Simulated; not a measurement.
**Cd2SO: how the settings move a single-point run**

Question: which choices in the input matter for Cd2SO? The cell is built on a prototype (ordering on rocksalt) and needn't be the phase found in nature.

Method: reference: DFT, PBE, plane waves, PAW.

5 further runs of the same task are left out: 3 for a known fault of the program, 2 that didn't finish.

**1. The structure to begin with**

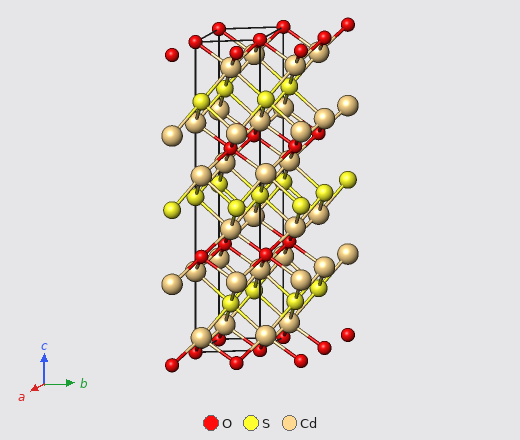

The starting structure, seen slightly off an axis (oxygen red, sulfur yellow, cadmium orange). 2×2×1 cells are drawn. Atoms on the faces are drawn again on the opposite ones. The cell drawn here is the conventional one.

As a file:

```cif
data_structure
_symmetry_space_group_name_H-M 'P 1'
_symmetry_Int_Tables_number 1
_cell_length_a 6.2043
_cell_length_b 6.2043
_cell_length_c 6.2043
_cell_angle_alpha 33.770
_cell_angle_beta 33.770
_cell_angle_gamma 33.770
_cell_volume 65.75
loop_
_atom_site_label
_atom_site_type_symbol
_atom_site_fract_x
_atom_site_fract_y
_atom_site_fract_z
_atom_site_occupancy
O1 O 0.00000 0.00000 0.00000 1
S1 S 0.50000 0.50000 0.50000 1
Cd1 Cd 0.26083 0.26083 0.26083 1
Cd2 Cd 0.73917 0.73917 0.73917 1
```

**2. Baseline**

Input file input.yaml:

```yaml
crystal:
  lattice:
    - [1.8020862195, 1.0404349639, 5.8449877754]
    - [-1.8020862195, 1.0404349639, 5.8449877754]
    - [0.0, -2.0808699279, 5.8449877754]
  atoms:
    - { symbol: O, position: [1.0, 0.0, 0.0] }
    - { symbol: S, position: [0.5, 0.5, 0.5] }
    - { symbol: Cd, position: [0.2608257439, 0.2608257439, 0.2608257439] }
    - { symbol: Cd, position: [0.7391742561, 0.7391742561, 0.7391742561] }
kpoints:
  mp_grid: { grid: [6, 6, 6] }
hamiltonian:
  xc: pbe
scf:
  occupations: { method: fermi_dirac, width: 0.02 }
  n_extra_bands: 5
output:
  forces: true
  stress: true
  eigenvalues: true
```

Started as:

```
dft run input.yaml --threads 4 --pin off --max-ram 3686MiB --backend cpu --events-out ev --progress --plain --runs-dir out
```

The main lines of its log:

```text
[...]
Basis set: ecut = 420 eV, 1261 PW (Γ), FFT grids on a1−a3, a2−a3, a3, exchange–correlation on 50×50×90 points (8 copies of the dense FFT grid, shifted against one another)
[...]
k-points: 32 of 216
[...]
SCF iter   1: F=—  HF=-17978.614714 eV  |F-HF|=—  |Δ(HF+E_count)|=         —  Δρ=2.30e-3  dr2=2.46e-3  ethr=1.77e-3  ⟨swp⟩=5.5  Hψ=3788  notcnv=0
preconditioner: auto → Kerker (q_TF=auto, 2.624 Å⁻¹)  [metal: Δε(μ)=0.037 eV  Ē_g=12.164 eV  σ=0.020 eV  W_gap=0.42  n_scr=22 (ndim 8)  ℏωp=27.5 eV  f_vac=0.003  D(μ)=0.62/eV (n_scr^D=2)]
SCF iter   2: F=—  HF=-17978.615650 eV  |F-HF|=—  |Δ(HF+E_count)|=   9.36e-4  Δρ=1.21e-3  dr2=7.88e-4  ethr=4.72e-6  ⟨swp⟩=2.2  Hψ=1821  notcnv=0
[...]
SCF iter   7: F=—  HF=-17978.615526 eV  |F-HF|=—  |Δ(HF+E_count)|=   1.10e-7  Δρ=8.83e-6  dr2=1.12e-7  ethr=1.92e-10  ⟨swp⟩=6.9  Hψ=3953  notcnv=0
SCF iter   8: F=-17978.615526 eV  HF=-17978.615526 eV  |F-HF|=1.59e-9  |Δ(HF+E_count)|=   1.83e-8  Δρ=2.49e-6  dr2=6.72e-9  ethr=1.92e-10  ⟨swp⟩=4.6  Hψ=3211  notcnv=0
[...]
SCF converged after 8 iterations
Free energy (F): -17978.615526 eV
[...]
E sigma→0 (E₀):  -17978.615150 eV
[...]
Fermi energy:    11.610655 eV
[...]
  P = ⅓ Tr σ = 3.0828 GPa (30.828 kbar)
[...]
```

It took 3.1 s on 4 threads of an x86-64 CPU, shared host; peak memory 0.41 GiB.

**3. Variant: preconditioner none**

input.yaml: that of step 2 with these lines changed.

```diff
@@ -17,2 +17,3 @@
   n_extra_bands: 5
+  mixing: { preconditioner: none }
 output:
```

Started as:

```
dft run input.yaml --threads 4 --pin off --max-ram 3686MiB --backend cpu --events-out ev --progress --plain --runs-dir out
```

Output:

```text
Warning: RAYON_NUM_THREADS=4 ignored (pool sized by the plan → 4); use --threads N
basis.fft_grid_basis auto: the FFT boxes are laid along the combinations [[1, 0, -1], [0, 1, -1], [0, 0, 1]] of the cell's own vectors, 3.604, 3.604 and 6.204 Å long. The dense box has 25×25×45 points. Along the cell's own vectors, as sized, it would have 45×45×45, 3.24 times as many. Of the 12 symmetry operations that the crystal satisfies within crystal.symmetry.tolerance (time reversal apart; of a slab, those that keep its plane) the dense box along the cell's own vectors carries 12, and the one as laid loses 8 of those. basis.fft_grid_basis: typed keeps the cell's own vectors: state it where this run's energies or levels are differenced outside the engine with another run's, or held beside a run that keeps those vectors.
scf.n_extra_bands = 5 over 26 filled bands (N_el = 52.0): the run solves 31 bands
Engine: dft, x86_64-unknown-linux-gnu
Pseudopotentials: kind: paw
Pseudopotential: O, paw, valence charge 6, recommended cutoff 420 eV (normal), O.paw
Pseudopotential: S, paw, valence charge 6, recommended cutoff 420 eV (normal), S.paw
Pseudopotential: Cd, paw, valence charge 20, recommended cutoff 420 eV (normal), Cd.paw
Functional definition: PBE
  parameter kappa = 0.804
  parameter beta = 0.06672455060314922
  exchange = pbe_x(kappa = kappa, mu = beta*pi^2/3)
  correlation = pbe_c(beta = beta)
Crystal: 4 atoms, lattice volume = 65.754 Å³
Basis set: ecut = 420 eV, 1261 PW (Γ), FFT grids on a1−a3, a2−a3, a3, exchange–correlation on 50×50×90 points (8 copies of the dense FFT grid, shifted against one another)
Bands: 31, of which v1, the nominal top of the filled ones, is band 26 counted from 1 (25 counted from 0)
Symmetry: 12 space group operations
Space group: R-3m (ITA 166), of the structure as read, at distance tolerance 4.0e-5 Å
k-points: 32 of 216
Non-local potential: O, projectors of the file, l = 0: 2, l = 1: 2, l = 2: 1
Non-local potential: S, projectors of the file, l = 0: 2, l = 1: 2, l = 2: 2
Non-local potential: Cd, projectors of the file, l = 0: 3, l = 1: 2, l = 2: 2, l = 3: 1
PAW form: soft (Blöchl's): semilocal exchange-correlation on the pseudo side does not see the compensation charge
PAW one-centre angular grid: O, 110 points (default); XC on 64 Gauss nodes
PAW one-centre angular grid: S, 110 points (default); XC on 64 Gauss nodes
PAW one-centre angular grid: Cd, 590 points (default); XC on 64 Gauss nodes
Initial density: superposition of atomic densities (neutral atoms: chi_scale 0, normalization atom), corrected by the library's trained network
Initial wavefunctions: pseudopotential atomic-orbital guess
Functional: x = pbe(κ = 0.804, μ = 0.2195149727645171), c = pbe(β = 0.06672455060314922)
SCF iter   1: F=—  HF=-17978.614714 eV  |F-HF|=—  |Δ(HF+E_count)|=         —  Δρ=2.30e-3  dr2=2.46e-3  ethr=1.77e-3  ⟨swp⟩=5.5  Hψ=3788  notcnv=0
SCF iter   2: F=—  HF=-17978.615492 eV  |F-HF|=—  |Δ(HF+E_count)|=   7.78e-4  Δρ=8.29e-4  dr2=2.91e-4  ethr=4.72e-6  ⟨swp⟩=2.0  Hψ=1906  notcnv=0  defer=21
SCF iter   3: F=—  HF=-17978.615500 eV  |F-HF|=—  |Δ(HF+E_count)|=   7.44e-6  Δρ=3.66e-4  dr2=8.33e-5  ethr=5.60e-7  ⟨swp⟩=2.0  Hψ=1499  notcnv=0  defer=21
SCF iter   4: F=—  HF=-17978.615532 eV  |F-HF|=—  |Δ(HF+E_count)|=   3.21e-5  Δρ=2.77e-4  dr2=5.36e-5  ethr=1.60e-7  ⟨swp⟩=2.0  Hψ=1540  notcnv=0  defer=21
SCF iter   5: F=—  HF=-17978.615524 eV  |F-HF|=—  |Δ(HF+E_count)|=   7.54e-6  Δρ=6.39e-5  dr2=1.17e-6  ethr=1.03e-7  ⟨swp⟩=2.0  Hψ=1471  notcnv=0  defer=21
SCF iter   6: F=—  HF=-17978.615526 eV  |F-HF|=—  |Δ(HF+E_count)|=   1.80e-6  Δρ=2.45e-5  dr2=1.76e-7  ethr=2.24e-9  ⟨swp⟩=2.0  Hψ=1528  notcnv=0  defer=21
SCF iter   7: F=-17978.615526 eV  HF=-17978.615526 eV  |F-HF|=9.24e-10  |Δ(HF+E_count)|=   4.19e-7  Δρ=3.70e-6  dr2=6.58e-9  ethr=1.92e-10  ⟨swp⟩=6.9  Hψ=4094  notcnv=0
SCF 1 converged in 7 iterations: F = -17978.615526 eV  dr2 = 6.58e-9
SCF converged after 7 iterations
Free energy (F): -17978.615526 eV
Harris-Foulkes:  -17978.615526 eV  (|F-HF|=9.24e-10)
Internal energy: -17978.614773 eV  (E = F + TS)
E sigma→0 (E₀):  -17978.615150 eV
Entropy (-TS):   -0.000754 eV (-0.188 meV/atom)
Fermi energy:    11.610718 eV
--- Per-component energies (eV) ---
  E_band       = -801.025213
  E_kinetic    = 1291.155956
  E_local      = -6797.195601  (includes V_loc(G=0)·N_el)
  E_nonlocal   = 146.609569
  E_hartree    = 3153.858472
  E_xc         = -524.229840
  E_vxc        = -624.742716  (∫ρ·V_xc dr)
  E_paw        = -8927.070765  (= ΣΔE_a)
  E_vpaw       = -1124.567614  (= ΣTr[D̂ρ^β])
  E_aug_tail   = 0.002369  (compensation charges beyond the density's cutoff)
  E_ewald      = -6321.744933
  E_smearing   = -0.000754  (= −TS)
  E_closure    = 0.000000  (closes the sum)
  Σ components = -17978.615526   (vs F -17978.615526, Δ=0.00e0)
--- Forces (eV/Å), atoms counted from 1 ---
  atom   1  O      0.00000000     0.00000000     0.00000000
  atom   2  S      0.00000000     0.00000000     0.00000000
  atom   3  Cd    -0.00000000     0.00000000    -0.05441313
  atom   4  Cd     0.00000000    -0.00000000     0.05441313
  max |Σ_I F_I| component: 1.39e-17 eV/Å
--- Stress (GPa, compression-positive) ---
        3.004161       0.000000      -0.000000
        0.000000       3.004161      -0.000000
        0.000000      -0.000000       3.240376
  P = ⅓ Tr σ = 3.0829 GPa (30.829 kbar)
--- Band table (eV; the first three rows and the last of 32) ---
  k-point 0: bands = ["-90.0442", "-90.0436", "-51.1434", "-51.1344", "-51.1205", "-51.1205", "-51.1184", "-51.1184", "-5.7163", "-1.2851", "3.3123", "3.4043", "3.4043", "3.7761", "3.7761", "3.8788", "3.9615", "3.9615", "4.2027", "4.2027", "6.6047", "9.8003", "9.8003", "10.0939", "10.6614", "11.6346", "11.6346", "15.8405", "18.7342", "19.0303", "19.0303"]
  k-point 1: bands = ["-90.0442", "-90.0436", "-51.1428", "-51.1349", "-51.1212", "-51.1208", "-51.1193", "-51.1186", "-5.6587", "-1.1517", "3.4250", "3.4872", "3.6023", "3.7231", "3.7826", "3.8120", "3.9073", "3.9970", "4.1930", "4.2365", "6.8380", "8.5689", "9.7249", "10.0990", "10.1722", "11.3276", "12.3936", "16.6536", "17.4033", "19.5996", "19.6698"]
  k-point 2: bands = ["-90.0440", "-90.0436", "-51.1413", "-51.1364", "-51.1227", "-51.1214", "-51.1212", "-51.1189", "-5.5485", "-0.8110", "3.4761", "3.5877", "3.6064", "3.7043", "3.8156", "3.8764", "3.9611", "4.1178", "4.1950", "4.4379", "7.5599", "7.6540", "8.0682", "9.5206", "10.1006", "10.8332", "14.3943", "15.0397", "17.7412", "18.3854", "19.6582"]
  k-point 31: bands = ["-90.0442", "-90.0436", "-51.1426", "-51.1352", "-51.1204", "-51.1204", "-51.1185", "-51.1185", "-5.6973", "-1.3688", "3.5236", "3.5340", "3.5340", "3.7973", "3.7973", "3.8438", "3.8652", "3.8652", "4.1163", "4.1163", "6.6902", "8.5393", "9.9231", "9.9231", "11.4842", "11.4842", "13.2472", "15.1122", "18.2962", "20.0954", "20.0954"]
```

Run time: 1.9 s. Hardware: 4 threads of an x86-64 CPU, shared host; peak memory 0.41 GiB.

With the changed mixing the energy agrees within 0.5 meV/atom. Cost: 7 SCF cycles against 8, 1.9 s against 3.1 s.

**4. Changing settings: ecutwfc 750**

input.yaml: that of step 2 with these lines changed.

```diff
@@ -21 +21,3 @@
   eigenvalues: true
+basis:
+  ecutwfc: 750
```

Started as:

```
dft run input.yaml --threads 4 --pin off --max-ram 3686MiB --backend cpu --events-out ev --progress --plain --runs-dir out
```

Output:

```text
Warning: RAYON_NUM_THREADS=4 ignored (pool sized by the plan → 4); use --threads N
basis.fft_grid_basis auto: the FFT boxes are laid along the combinations [[1, 0, -1], [0, 1, -1], [0, 0, 1]] of the cell's own vectors, 3.604, 3.604 and 6.204 Å long. The dense box has 36×36×60 points. Along the cell's own vectors, as sized, it would have 60×60×60, 2.78 times as many. Of the 12 symmetry operations that the crystal satisfies within crystal.symmetry.tolerance (time reversal apart; of a slab, those that keep its plane) the dense box along the cell's own vectors carries 12, and the one as laid loses 8 of those. basis.fft_grid_basis: typed keeps the cell's own vectors: state it where this run's energies or levels are differenced outside the engine with another run's, or held beside a run that keeps those vectors.
scf.n_extra_bands = 5 over 26 filled bands (N_el = 52.0): the run solves 31 bands
Engine: dft, x86_64-unknown-linux-gnu
Pseudopotentials: kind: paw
Pseudopotential: O, paw, valence charge 6, recommended cutoff 420 eV (normal), O.paw
Pseudopotential: S, paw, valence charge 6, recommended cutoff 420 eV (normal), S.paw
Pseudopotential: Cd, paw, valence charge 20, recommended cutoff 420 eV (normal), Cd.paw
Functional definition: PBE
  parameter kappa = 0.804
  parameter beta = 0.06672455060314922
  exchange = pbe_x(kappa = kappa, mu = beta*pi^2/3)
  correlation = pbe_c(beta = beta)
Crystal: 4 atoms, lattice volume = 65.754 Å³
Basis set: ecut = 750 eV, 3009 PW (Γ), FFT grids on a1−a3, a2−a3, a3, exchange–correlation on 72×72×120 points (8 copies of the dense FFT grid, shifted against one another)
Bands: 31, of which v1, the nominal top of the filled ones, is band 26 counted from 1 (25 counted from 0)
Symmetry: 12 space group operations
Space group: R-3m (ITA 166), of the structure as read, at distance tolerance 4.0e-5 Å
k-points: 32 of 216
Non-local potential: O, projectors of the file, l = 0: 2, l = 1: 2, l = 2: 1
Non-local potential: S, projectors of the file, l = 0: 2, l = 1: 2, l = 2: 2
Non-local potential: Cd, projectors of the file, l = 0: 3, l = 1: 2, l = 2: 2, l = 3: 1
PAW form: soft (Blöchl's): semilocal exchange-correlation on the pseudo side does not see the compensation charge
PAW one-centre angular grid: O, 110 points (default); XC on 64 Gauss nodes
PAW one-centre angular grid: S, 110 points (default); XC on 64 Gauss nodes
PAW one-centre angular grid: Cd, 590 points (default); XC on 64 Gauss nodes
Initial density: superposition of atomic densities (neutral atoms: chi_scale 0, normalization atom), corrected by the library's trained network
Initial wavefunctions: pseudopotential atomic-orbital guess
Functional: x = pbe(κ = 0.804, μ = 0.2195149727645171), c = pbe(β = 0.06672455060314922)
SCF iter   1: F=—  HF=-17978.626813 eV  |F-HF|=—  |Δ(HF+E_count)|=         —  Δρ=2.38e-3  dr2=2.44e-3  ethr=1.77e-3  ⟨swp⟩=5.8  Hψ=3876  notcnv=0
preconditioner: auto → Kerker (q_TF=auto, 2.624 Å⁻¹)  [metal: Δε(μ)=0.037 eV  Ē_g=12.164 eV  σ=0.020 eV  W_gap=0.42  n_scr=22 (ndim 8)  ℏωp=27.5 eV  f_vac=0.003  D(μ)=0.62/eV (n_scr^D=2)]
SCF iter   2: F=—  HF=-17978.627928 eV  |F-HF|=—  |Δ(HF+E_count)|=   1.12e-3  Δρ=1.28e-3  dr2=8.08e-4  ethr=4.70e-6  ⟨swp⟩=2.2  Hψ=1808  notcnv=0  defer=4
SCF iter   3: F=—  HF=-17978.627795 eV  |F-HF|=—  |Δ(HF+E_count)|=   1.33e-4  Δρ=2.46e-4  dr2=6.25e-5  ethr=1.55e-6  ⟨swp⟩=2.0  Hψ=1508  notcnv=0  defer=5
SCF iter   4: F=—  HF=-17978.627753 eV  |F-HF|=—  |Δ(HF+E_count)|=   4.22e-5  Δρ=9.99e-5  dr2=1.64e-5  ethr=1.20e-7  ⟨swp⟩=2.0  Hψ=1480  notcnv=0  defer=5
SCF iter   5: F=—  HF=-17978.627750 eV  |F-HF|=—  |Δ(HF+E_count)|=   2.66e-6  Δρ=4.75e-5  dr2=2.84e-6  ethr=3.16e-8  ⟨swp⟩=2.0  Hψ=1508  notcnv=0  defer=5
SCF iter   6: F=—  HF=-17978.627750 eV  |F-HF|=—  |Δ(HF+E_count)|=   3.16e-7  Δρ=1.89e-5  dr2=5.33e-7  ethr=5.47e-9  ⟨swp⟩=2.6  Hψ=1490  notcnv=0  defer=5
SCF iter   7: F=—  HF=-17978.627750 eV  |F-HF|=—  |Δ(HF+E_count)|=   9.40e-8  Δρ=8.89e-6  dr2=1.11e-7  ethr=1.92e-10  ⟨swp⟩=7.0  Hψ=4034  notcnv=0
SCF iter   8: F=-17978.627750 eV  HF=-17978.627750 eV  |F-HF|=2.75e-9  |Δ(HF+E_count)|=   2.38e-8  Δρ=2.92e-6  dr2=8.31e-9  ethr=1.92e-10  ⟨swp⟩=4.5  Hψ=3474  notcnv=0
SCF 1 converged in 8 iterations: F = -17978.627750 eV  dr2 = 8.31e-9
SCF converged after 8 iterations
Free energy (F): -17978.627750 eV
Harris-Foulkes:  -17978.627750 eV  (|F-HF|=2.75e-9)
Internal energy: -17978.626996 eV  (E = F + TS)
E sigma→0 (E₀):  -17978.627373 eV
Entropy (-TS):   -0.000754 eV (-0.189 meV/atom)
Fermi energy:    11.609970 eV
--- Per-component energies (eV) ---
  E_band       = -801.153411
  E_kinetic    = 1291.314523
  E_local      = -6797.297079  (includes V_loc(G=0)·N_el)
  E_nonlocal   = 146.647756
  E_hartree    = 3153.944904
  E_xc         = -524.223762
  E_vxc        = -624.735968  (∫ρ·V_xc dr)
  E_paw        = -8927.268570  (= ΣΔE_a)
  E_vpaw       = -1124.975951  (= ΣTr[D̂ρ^β])
  E_aug_tail   = 0.000166  (compensation charges beyond the density's cutoff)
  E_ewald      = -6321.744933
  E_smearing   = -0.000754  (= −TS)
  E_closure    = 0.000000  (closes the sum)
  Σ components = -17978.627750   (vs F -17978.627750, Δ=0.00e0)
--- Forces (eV/Å), atoms counted from 1 ---
  atom   1  O     -0.00000000     0.00000000     0.00000000
  atom   2  S      0.00000000     0.00000000    -0.00000000
  atom   3  Cd     0.00000000     0.00000000    -0.05418869
  atom   4  Cd     0.00000000    -0.00000000     0.05418869
  max |Σ_I F_I| component: 5.78e-19 eV/Å
--- Stress (GPa, compression-positive) ---
        2.996111       0.000000       0.000000
        0.000000       2.996111      -0.000000
       -0.000000      -0.000000       3.231737
  P = ⅓ Tr σ = 3.0747 GPa (30.747 kbar)
--- Band table (eV; the first three rows and the last of 32) ---
  k-point 0: bands = ["-90.0510", "-90.0504", "-51.1480", "-51.1389", "-51.1251", "-51.1251", "-51.1230", "-51.1230", "-5.7154", "-1.2855", "3.3106", "3.4024", "3.4024", "3.7740", "3.7740", "3.8768", "3.9593", "3.9593", "4.2005", "4.2005", "6.6039", "9.7996", "9.7996", "10.0933", "10.6619", "11.6339", "11.6339", "15.8400", "18.7344", "19.0295", "19.0295"]
  k-point 1: bands = ["-90.0509", "-90.0504", "-51.1473", "-51.1394", "-51.1258", "-51.1254", "-51.1239", "-51.1231", "-5.6578", "-1.1522", "3.4233", "3.4854", "3.6005", "3.7211", "3.7806", "3.8100", "3.9052", "3.9949", "4.1908", "4.2343", "6.8373", "8.5687", "9.7243", "10.0983", "10.1716", "11.3269", "12.3938", "16.6534", "17.4030", "19.5990", "19.6692"]
  k-point 2: bands = ["-90.0507", "-90.0504", "-51.1458", "-51.1409", "-51.1273", "-51.1260", "-51.1258", "-51.1235", "-5.5475", "-0.8115", "3.4744", "3.5859", "3.6045", "3.7024", "3.8136", "3.8744", "3.9591", "4.1156", "4.1928", "4.4358", "7.5594", "7.6534", "8.0676", "9.5199", "10.0999", "10.8325", "14.3943", "15.0396", "17.7405", "18.3851", "19.6577"]
  k-point 31: bands = ["-90.0510", "-90.0504", "-51.1471", "-51.1397", "-51.1250", "-51.1250", "-51.1231", "-51.1231", "-5.6963", "-1.3693", "3.5217", "3.5321", "3.5321", "3.7952", "3.7952", "3.8418", "3.8631", "3.8631", "4.1141", "4.1141", "6.6901", "8.5387", "9.9224", "9.9224", "11.4835", "11.4835", "13.2473", "15.1122", "18.2953", "20.0945", "20.0945"]
```

Run time: 4.6 s. Hardware: 4 threads of an x86-64 CPU, shared host; peak memory 0.55 GiB.

Changing the cutoff moves the energy by -3.1 meV/atom. More plane waves (750 against 420 eV) lower the energy, so the reference carries about that much basis error. Cost: 4.6 s against 3.1 s.

**5. Side by side**

```csv
run,ending,energy change,pressure (GPa),gap (eV),force (eV/Å),cycles,time
reference,converged,0,3.1,0.00,0.05,8,3.1 s
1: preconditioner none,converged,0.0 meV/atom,3.1,0.00,0.05,7,1.9 s
2: ecutwfc 750,converged,-3.1 meV/atom,3.1,0.00,0.05,8,4.6 s
```

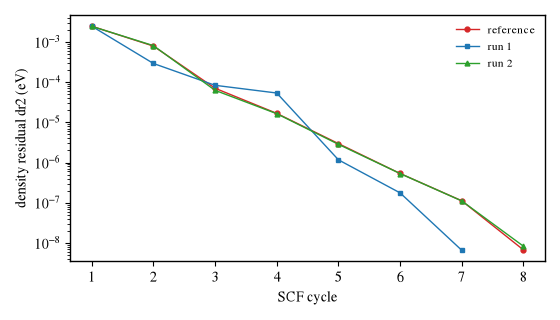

Residual by cycle in the longest SCF loop of each run; runs are numbered as in the table.

**Reading.** Of the converged runs whose energies compare with the reference's, «ecutwfc 750» moves the energy most (-3.1 meV/atom) and «preconditioner none» least (0.0 meV/atom). Semilocal functionals close small gaps, so the missing gap need not be the real solid's. Of the variants the dearest is «ecutwfc 750» (4.6 s), the cheapest «preconditioner none» (1.9 s), on a shared host.
